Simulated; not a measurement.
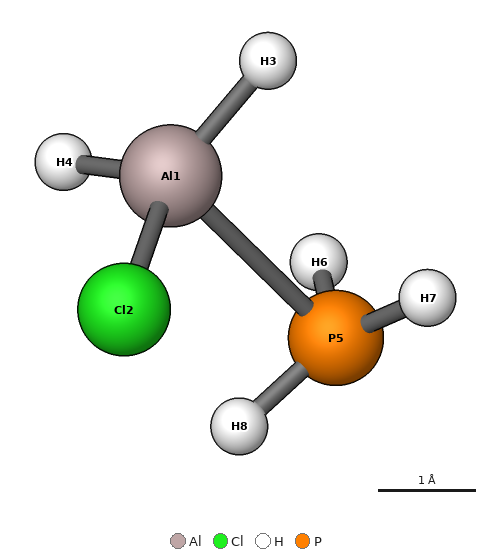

Figure 1. The structure as given in the input (ball-and-stick view, seen at a tilt; atoms are numbered from 1 in the order of the input). Sticks mark near contacts.

Molecular dynamics, with input and output: AlPH₅Cl (part 1 of 3)

- system: AlPH₅Cl
- method: RKS PBE-D4/def2-SVP

It belongs to a series of runs on one base structure; here: dynamics from the highest image of the converged band. Figures and captions count atoms from 1; the log counts them from 0 in places.

## Input file
```yaml
crystal:
  periodic: [false, false, false]
  atoms:
    - { symbol: Al, position_ang: [0.080061, -0.113251, 0.166758] }
    - { symbol: Cl, position_ang: [0.374927, 0.687898, 2.151785] }
    - { symbol: H, position_ang: [1.353806, -0.071891, -0.803198] }
    - { symbol: H, position_ang: [-1.423309, -0.063668, -0.385823] }
    - { symbol: P, position_ang: [0.143974, -2.719252, 0.922917] }
    - { symbol: H, position_ang: [-0.515262, -3.037374, -0.277398] }
    - { symbol: H, position_ang: [1.541109, -2.571283, 0.905485] }
    - { symbol: H, position_ang: [-0.586305, -2.172178, 1.991372] }
basis:
  gaussian: { orbitals: def2-SVP }
hamiltonian:
  xc: pbe
  dispersion: d4
md:
  timestep: 0.5
  n_steps: 200
  ensemble: nve
  temperature: 300.0
  initial_velocities: maxwell_boltzmann
  seed: 5691
```

Run on 1 thread of Intel Xeon @ 2.70GHz, 189 GiB of memory available, shared host.

Run as:
```bash
dft run input.yaml --threads 1 --pin off --max-ram 2048MiB --backend cpu --events-out ev --progress --plain --runs-dir out
```

## What the program printed
```
Engine: dft, x86_64-unknown-linux-gnu
Functional definition: PBE
  parameter kappa = 0.804
  parameter beta = 0.06672455060314922
  exchange = pbe_x(kappa = kappa, mu = beta*pi^2/3)
  correlation = pbe_c(beta = beta)
885 factors; their error is unknown
mean field evaluation 1: about -28466.1722 eV, gradient 1.8e1 eV
mean field evaluation 2: about -28466.7060 eV, gradient 1.5e1 eV
mean field evaluation 4: about -28467.4265 eV, gradient 8.7e-1 eV
mean field evaluation 8: about -28467.3959 eV, gradient 9.0e-2 eV
mean field -28467.39591745 eV, -1046.1575040723 hartree, gradient 4.3e-5 eV, S^2 0.000000; 0 other end points of the search recorded, 0 dependent functions left out
the calculation of the forces begins
reference -28467.39595536 eV, -1046.1575054654 hartree; 25, 25 occupied and 54, 54 virtual orbitals, 885 factors
md step     0: t =     0.00 fs  T =   300.0 K  F+E_penalty+E_count = -28467.57313811 eV  E_kin = 0.232668 eV  conserved = -28467.34047011 eV  (23 SCF iters)
these checks for a lower state are left out or cut short: starts, cluster_reference, orbital_swaps, neighbouring_geometries, increment
885 factors; their error is unknown
mean field evaluation 16: about -28467.4246 eV, gradient 7.5e-1 eV
mean field -28467.39249167 eV, -1046.1573781770 hartree, gradient 1.2e-5 eV, S^2 0.000000; 0 other end points of the search recorded, 0 dependent functions left out
the calculation of the forces begins
reference -28467.39252961 eV, -1046.1573795716 hartree; 25, 25 occupied and 54, 54 virtual orbitals, 885 factors
md step     1: t =     0.50 fs  T =   295.7 K  F+E_penalty+E_count = -28467.56975524 eV  E_kin = 0.229335 eV  conserved = -28467.34041980 eV  (27 SCF iters)
[... from here on the SCF iterations and repeated set-up lines of each step are left out, up to the last step ...]
md step     2: t =     1.00 fs  T =   284.0 K  F+E_penalty+E_count = -28467.56059829 eV  E_kin = 0.220293 eV  conserved = -28467.34030557 eV  (27 SCF iters)
md step     3: t =     1.50 fs  T =   267.3 K  F+E_penalty+E_count = -28467.54744670 eV  E_kin = 0.207292 eV  conserved = -28467.34015490 eV  (27 SCF iters)
md step     4: t =     2.00 fs  T =   248.4 K  F+E_penalty+E_count = -28467.53267590 eV  E_kin = 0.192680 eV  conserved = -28467.33999622 eV  (27 SCF iters)
md step     5: t =     2.50 fs  T =   230.7 K  F+E_penalty+E_count = -28467.51880521 eV  E_kin = 0.178951 eV  conserved = -28467.33985457 eV  (27 SCF iters)
md step     6: t =     3.00 fs  T =   217.1 K  F+E_penalty+E_count = -28467.50809342 eV  E_kin = 0.168344 eV  conserved = -28467.33974946 eV  (27 SCF iters)
md step     7: t =     3.50 fs  T =   209.6 K  F+E_penalty+E_count = -28467.50222207 eV  E_kin = 0.162529 eV  conserved = -28467.33969352 eV  (27 SCF iters)
md step     8: t =     4.00 fs  T =   209.4 K  F+E_penalty+E_count = -28467.50208589 eV  E_kin = 0.162393 eV  conserved = -28467.33969257 eV  (27 SCF iters)
md step     9: t =     4.50 fs  T =   216.6 K  F+E_penalty+E_count = -28467.50769733 eV  E_kin = 0.167952 eV  conserved = -28467.33974512 eV  (27 SCF iters)
md step    10: t =     5.00 fs  T =   230.0 K  F+E_penalty+E_count = -28467.51821048 eV  E_kin = 0.178368 eV  conserved = -28467.33984223 eV  (27 SCF iters)
md step    11: t =     5.50 fs  T =   247.7 K  F+E_penalty+E_count = -28467.53206771 eV  E_kin = 0.192100 eV  conserved = -28467.33996742 eV  (27 SCF iters)
md step    12: t =     6.00 fs  T =   267.1 K  F+E_penalty+E_count = -28467.54726713 eV  E_kin = 0.207170 eV  conserved = -28467.34009757 eV  (27 SCF iters)
md step    13: t =     6.50 fs  T =   285.6 K  F+E_penalty+E_count = -28467.56173489 eV  E_kin = 0.221530 eV  conserved = -28467.34020477 eV  (27 SCF iters)
md step    14: t =     7.00 fs  T =   301.1 K  F+E_penalty+E_count = -28467.57376492 eV  E_kin = 0.233504 eV  conserved = -28467.34026120 eV  (27 SCF iters)
md step    15: t =     7.50 fs  T =   312.3 K  F+E_penalty+E_count = -28467.58245272 eV  E_kin = 0.242207 eV  conserved = -28467.34024561 eV  (27 SCF iters)
md step    16: t =     8.00 fs  T =   319.6 K  F+E_penalty+E_count = -28467.58802037 eV  E_kin = 0.247869 eV  conserved = -28467.34015108 eV  (27 SCF iters)
md step    17: t =     8.50 fs  T =   324.8 K  F+E_penalty+E_count = -28467.59191428 eV  E_kin = 0.251923 eV  conserved = -28467.33999140 eV  (25 SCF iters)
md step    18: t =     9.00 fs  T =   331.1 K  F+E_penalty+E_count = -28467.59658560 eV  E_kin = 0.256784 eV  conserved = -28467.33980187 eV  (27 SCF iters)
md step    19: t =     9.50 fs  T =   342.1 K  F+E_penalty+E_count = -28467.60494777 eV  E_kin = 0.265316 eV  conserved = -28467.33963178 eV  (27 SCF iters)
md step    20: t =    10.00 fs  T =   361.2 K  F+E_penalty+E_count = -28467.61963041 eV  E_kin = 0.280101 eV  conserved = -28467.33952910 eV  (27 SCF iters)
md step    21: t =    10.50 fs  T =   390.3 K  F+E_penalty+E_count = -28467.64225900 eV  E_kin = 0.302735 eV  conserved = -28467.33952358 eV  (26 SCF iters)
md step    22: t =    11.00 fs  T =   429.9 K  F+E_penalty+E_count = -28467.67301343 eV  E_kin = 0.333397 eV  conserved = -28467.33961598 eV  (26 SCF iters, 3 dispersion substeps)
md step    23: t =    11.50 fs  T =   478.2 K  F+E_penalty+E_count = -28467.71062235 eV  E_kin = 0.370843 eV  conserved = -28467.33977909 eV  (26 SCF iters, 3 dispersion substeps)
md step    24: t =    12.00 fs  T =   532.3 K  F+E_penalty+E_count = -28467.75277335 eV  E_kin = 0.412803 eV  conserved = -28467.33997058 eV  (26 SCF iters, 3 dispersion substeps)
md step    25: t =    12.50 fs  T =   588.7 K  F+E_penalty+E_count = -28467.79675358 eV  E_kin = 0.456604 eV  conserved = -28467.34014942 eV  (26 SCF iters, 3 dispersion substeps)
md step    26: t =    13.00 fs  T =   644.4 K  F+E_penalty+E_count = -28467.84007439 eV  E_kin = 0.499786 eV  conserved = -28467.34028830 eV  (26 SCF iters, 3 dispersion substeps)
md step    27: t =    13.50 fs  T =   696.9 K  F+E_penalty+E_count = -28467.88088917 eV  E_kin = 0.540510 eV  conserved = -28467.34037877 eV  (26 SCF iters, 3 dispersion substeps)
md step    28: t =    14.00 fs  T =   744.9 K  F+E_penalty+E_count = -28467.91812951 eV  E_kin = 0.577702 eV  conserved = -28467.34042756 eV  (26 SCF iters, 3 dispersion substeps)
md step    29: t =    14.50 fs  T =   787.8 K  F+E_penalty+E_count = -28467.95140360 eV  E_kin = 0.610954 eV  conserved = -28467.34044995 eV  (25 SCF iters, 3 dispersion substeps)
md step    30: t =    15.00 fs  T =   825.6 K  F+E_penalty+E_count = -28467.98075750 eV  E_kin = 0.640295 eV  conserved = -28467.34046295 eV  (25 SCF iters, 3 dispersion substeps)
md step    31: t =    15.50 fs  T =   858.6 K  F+E_penalty+E_count = -28468.00640434 eV  E_kin = 0.665924 eV  conserved = -28467.34047988 eV  (26 SCF iters, 3 dispersion substeps)
md step    32: t =    16.00 fs  T =   887.1 K  F+E_penalty+E_count = -28468.02849899 eV  E_kin = 0.687990 eV  conserved = -28467.34050927 eV  (26 SCF iters, 3 dispersion substeps)
md step    33: t =    16.50 fs  T =   910.9 K  F+E_penalty+E_count = -28468.04699195 eV  E_kin = 0.706437 eV  conserved = -28467.34055472 eV  (26 SCF iters, 3 dispersion substeps)
md step    34: t =    17.00 fs  T =   929.6 K  F+E_penalty+E_count = -28468.06156618 eV  E_kin = 0.720953 eV  conserved = -28467.34061337 eV  (25 SCF iters, 3 dispersion substeps)
md step    35: t =    17.50 fs  T =   942.5 K  F+E_penalty+E_count = -28468.07165200 eV  E_kin = 0.730970 eV  conserved = -28467.34068160 eV  (25 SCF iters, 3 dispersion substeps)
md step    36: t =    18.00 fs  T =   948.6 K  F+E_penalty+E_count = -28468.07648592 eV  E_kin = 0.735733 eV  conserved = -28467.34075292 eV  (25 SCF iters, 3 dispersion substeps)
md step    37: t =    18.50 fs  T =   946.9 K  F+E_penalty+E_count = -28468.07520720 eV  E_kin = 0.734387 eV  conserved = -28467.34082015 eV  (25 SCF iters, 3 dispersion substeps)
md step    38: t =    19.00 fs  T =   936.2 K  F+E_penalty+E_count = -28468.06697039 eV  E_kin = 0.726095 eV  conserved = -28467.34087564 eV  (26 SCF iters, 3 dispersion substeps)
md step    39: t =    19.50 fs  T =   915.7 K  F+E_penalty+E_count = -28468.05106436 eV  E_kin = 0.710152 eV  conserved = -28467.34091231 eV  (27 SCF iters, 3 dispersion substeps)
md step    40: t =    20.00 fs  T =   884.7 K  F+E_penalty+E_count = -28468.02702602 eV  E_kin = 0.686102 eV  conserved = -28467.34092431 eV  (27 SCF iters, 3 dispersion substeps)
md step    41: t =    20.50 fs  T =   843.0 K  F+E_penalty+E_count = -28467.99473969 eV  E_kin = 0.653833 eV  conserved = -28467.34090672 eV  (27 SCF iters, 3 dispersion substeps)
md step    42: t =    21.00 fs  T =   791.3 K  F+E_penalty+E_count = -28467.95451937 eV  E_kin = 0.613662 eV  conserved = -28467.34085696 eV  (27 SCF iters, 3 dispersion substeps)
md step    43: t =    21.50 fs  T =   730.3 K  F+E_penalty+E_count = -28467.90716620 eV  E_kin = 0.566393 eV  conserved = -28467.34077301 eV  (27 SCF iters, 3 dispersion substeps)
md step    44: t =    22.00 fs  T =   661.9 K  F+E_penalty+E_count = -28467.85400731 eV  E_kin = 0.513353 eV  conserved = -28467.34065477 eV  (27 SCF iters, 3 dispersion substeps)
md step    45: t =    22.50 fs  T =   588.5 K  F+E_penalty+E_count = -28467.79691091 eV  E_kin = 0.456408 eV  conserved = -28467.34050312 eV  (27 SCF iters, 3 dispersion substeps)
md step    46: t =    23.00 fs  T =   513.1 K  F+E_penalty+E_count = -28467.73827899 eV  E_kin = 0.397958 eV  conserved = -28467.34032104 eV  (27 SCF iters, 3 dispersion substeps)
md step    47: t =    23.50 fs  T =   439.5 K  F+E_penalty+E_count = -28467.68100558 eV  E_kin = 0.340891 eV  conserved = -28467.34011472 eV  (27 SCF iters, 3 dispersion substeps)
md step    48: t =    24.00 fs  T =   372.0 K  F+E_penalty+E_count = -28467.62837991 eV  E_kin = 0.288485 eV  conserved = -28467.33989482 eV  (27 SCF iters, 3 dispersion substeps)
md step    49: t =    24.50 fs  T =   314.9 K  F+E_penalty+E_count = -28467.58390825 eV  E_kin = 0.244230 eV  conserved = -28467.33967867 eV  (27 SCF iters, 3 dispersion substeps)
md step    50: t =    25.00 fs  T =   272.8 K  F+E_penalty+E_count = -28467.55103081 eV  E_kin = 0.211541 eV  conserved = -28467.33949001 eV  (27 SCF iters, 3 dispersion substeps)
md step    51: t =    25.50 fs  T =   249.3 K  F+E_penalty+E_count = -28467.53273993 eV  E_kin = 0.193384 eV  conserved = -28467.33935628 eV  (27 SCF iters, 3 dispersion substeps)
md step    52: t =    26.00 fs  T =   247.4 K  F+E_penalty+E_count = -28467.53114544 eV  E_kin = 0.191842 eV  conserved = -28467.33930301 eV  (27 SCF iters, 3 dispersion substeps)
md step    53: t =    26.50 fs  T =   267.8 K  F+E_penalty+E_count = -28467.54707441 eV  E_kin = 0.207728 eV  conserved = -28467.33934689 eV  (27 SCF iters, 3 dispersion substeps)
md step    54: t =    27.00 fs  T =   309.9 K  F+E_penalty+E_count = -28467.57981301 eV  E_kin = 0.240323 eV  conserved = -28467.33948971 eV  (27 SCF iters, 3 dispersion substeps)
md step    55: t =    27.50 fs  T =   370.5 K  F+E_penalty+E_count = -28467.62708131 eV  E_kin = 0.287365 eV  conserved = -28467.33971603 eV  (27 SCF iters, 3 dispersion substeps)
md step    56: t =    28.00 fs  T =   445.2 K  F+E_penalty+E_count = -28467.68527630 eV  E_kin = 0.345281 eV  conserved = -28467.33999561 eV  (24 SCF iters, 3 dispersion substeps)
md step    57: t =    28.50 fs  T =   528.2 K  F+E_penalty+E_count = -28467.74994334 eV  E_kin = 0.409653 eV  conserved = -28467.34029069 eV  (27 SCF iters, 3 dispersion substeps)
md step    58: t =    29.00 fs  T =   613.5 K  F+E_penalty+E_count = -28467.81637047 eV  E_kin = 0.475807 eV  conserved = -28467.34056358 eV  (27 SCF iters, 3 dispersion substeps)
md step    59: t =    29.50 fs  T =   695.5 K  F+E_penalty+E_count = -28467.88017893 eV  E_kin = 0.539394 eV  conserved = -28467.34078494 eV  (27 SCF iters, 3 dispersion substeps)
md step    60: t =    30.00 fs  T =   769.6 K  F+E_penalty+E_count = -28467.93779322 eV  E_kin = 0.596856 eV  conserved = -28467.34093714 eV  (27 SCF iters, 3 dispersion substeps)
md step    61: t =    30.50 fs  T =   832.6 K  F+E_penalty+E_count = -28467.98672643 eV  E_kin = 0.645711 eV  conserved = -28467.34101530 eV  (27 SCF iters, 3 dispersion substeps)
md step    62: t =    31.00 fs  T =   882.8 K  F+E_penalty+E_count = -28468.02566645 eV  E_kin = 0.684641 eV  conserved = -28467.34102497 eV  (27 SCF iters, 3 dispersion substeps)
md step    63: t =    31.50 fs  T =   919.9 K  F+E_penalty+E_count = -28468.05439471 eV  E_kin = 0.713416 eV  conserved = -28467.34097894 eV  (27 SCF iters, 3 dispersion substeps)
md step    64: t =    32.00 fs  T =   944.7 K  F+E_penalty+E_count = -28468.07358697 eV  E_kin = 0.732693 eV  conserved = -28467.34089405 eV  (27 SCF iters, 3 dispersion substeps)
md step    65: t =    32.50 fs  T =   959.0 K  F+E_penalty+E_count = -28468.08454783 eV  E_kin = 0.743760 eV  conserved = -28467.34078821 eV  (26 SCF iters, 3 dispersion substeps)
md step    66: t =    33.00 fs  T =   964.8 K  F+E_penalty+E_count = -28468.08892607 eV  E_kin = 0.748249 eV  conserved = -28467.34067737 eV  (26 SCF iters, 3 dispersion substeps)
md step    67: t =    33.50 fs  T =   964.3 K  F+E_penalty+E_count = -28468.08845188 eV  E_kin = 0.747877 eV  conserved = -28467.34057500 eV  (25 SCF iters, 3 dispersion substeps)
md step    68: t =    34.00 fs  T =   959.6 K  F+E_penalty+E_count = -28468.08471639 eV  E_kin = 0.744226 eV  conserved = -28467.34049068 eV  (25 SCF iters, 3 dispersion substeps)
md step    69: t =    34.50 fs  T =   952.3 K  F+E_penalty+E_count = -28468.07900690 eV  E_kin = 0.738576 eV  conserved = -28467.34043100 eV  (26 SCF iters, 3 dispersion substeps)
md step    70: t =    35.00 fs  T =   943.6 K  F+E_penalty+E_count = -28468.07219405 eV  E_kin = 0.731795 eV  conserved = -28467.34039940 eV  (25 SCF iters, 3 dispersion substeps)
md step    71: t =    35.50 fs  T =   933.9 K  F+E_penalty+E_count = -28468.06467046 eV  E_kin = 0.724273 eV  conserved = -28467.34039722 eV  (26 SCF iters, 3 dispersion substeps)
md step    72: t =    36.00 fs  T =   923.1 K  F+E_penalty+E_count = -28468.05633449 eV  E_kin = 0.715912 eV  conserved = -28467.34042233 eV  (26 SCF iters, 3 dispersion substeps)
md step    73: t =    36.50 fs  T =   910.5 K  F+E_penalty+E_count = -28468.04662259 eV  E_kin = 0.706153 eV  conserved = -28467.34046954 eV  (26 SCF iters, 3 dispersion substeps)
md step    74: t =    37.00 fs  T =   894.9 K  F+E_penalty+E_count = -28468.03459339 eV  E_kin = 0.694062 eV  conserved = -28467.34053165 eV  (26 SCF iters, 3 dispersion substeps)
md step    75: t =    37.50 fs  T =   874.8 K  F+E_penalty+E_count = -28468.01906764 eV  E_kin = 0.678472 eV  conserved = -28467.34059581 eV  (24 SCF iters, 3 dispersion substeps)
md step    76: t =    38.00 fs  T =   848.7 K  F+E_penalty+E_count = -28467.99884433 eV  E_kin = 0.658200 eV  conserved = -28467.34064459 eV  (26 SCF iters, 3 dispersion substeps)
md step    77: t =    38.50 fs  T =   815.3 K  F+E_penalty+E_count = -28467.97298944 eV  E_kin = 0.632333 eV  conserved = -28467.34065641 eV  (26 SCF iters, 3 dispersion substeps)
md step    78: t =    39.00 fs  T =   774.4 K  F+E_penalty+E_count = -28467.94117611 eV  E_kin = 0.600565 eV  conserved = -28467.34061088 eV  (26 SCF iters, 3 dispersion substeps)
md step    79: t =    39.50 fs  T =   726.6 K  F+E_penalty+E_count = -28467.90400307 eV  E_kin = 0.563508 eV  conserved = -28467.34049551 eV  (26 SCF iters, 3 dispersion substeps)
md step    80: t =    40.00 fs  T =   674.2 K  F+E_penalty+E_count = -28467.86317778 eV  E_kin = 0.522863 eV  conserved = -28467.34031467 eV  (26 SCF iters, 3 dispersion substeps)
md step    81: t =    40.50 fs  T =   620.6 K  F+E_penalty+E_count = -28467.82142943 eV  E_kin = 0.481333 eV  conserved = -28467.34009635 eV  (25 SCF iters, 3 dispersion substeps)
md step    82: t =    41.00 fs  T =   570.1 K  F+E_penalty+E_count = -28467.78206175 eV  E_kin = 0.442172 eV  conserved = -28467.33988973 eV  (25 SCF iters, 3 dispersion substeps)
md step    83: t =    41.50 fs  T =   526.6 K  F+E_penalty+E_count = -28467.74818917 eV  E_kin = 0.408437 eV  conserved = -28467.33975192 eV  (25 SCF iters, 3 dispersion substeps)
md step    84: t =    42.00 fs  T =   492.7 K  F+E_penalty+E_count = -28467.72187032 eV  E_kin = 0.382146 eV  conserved = -28467.33972448 eV  (27 SCF iters, 3 dispersion substeps)
md step    85: t =    42.50 fs  T =   468.9 K  F+E_penalty+E_count = -28467.70347610 eV  E_kin = 0.363662 eV  conserved = -28467.33981425 eV  (27 SCF iters, 3 dispersion substeps)
md step    86: t =    43.00 fs  T =   453.3 K  F+E_penalty+E_count = -28467.69157990 eV  E_kin = 0.351591 eV  conserved = -28467.33998888 eV  (27 SCF iters, 3 dispersion substeps)
md step    87: t =    43.50 fs  T =   442.6 K  F+E_penalty+E_count = -28467.68344150 eV  E_kin = 0.343252 eV  conserved = -28467.34018990 eV  (27 SCF iters, 3 dispersion substeps)
```

The PBE-D4/def2-SVP dynamics run behind this (8 atoms in its input) took 7 min of wall time on one thread of Intel Xeon at 2.7 GHz. The machine was shared, and the program was a development build.
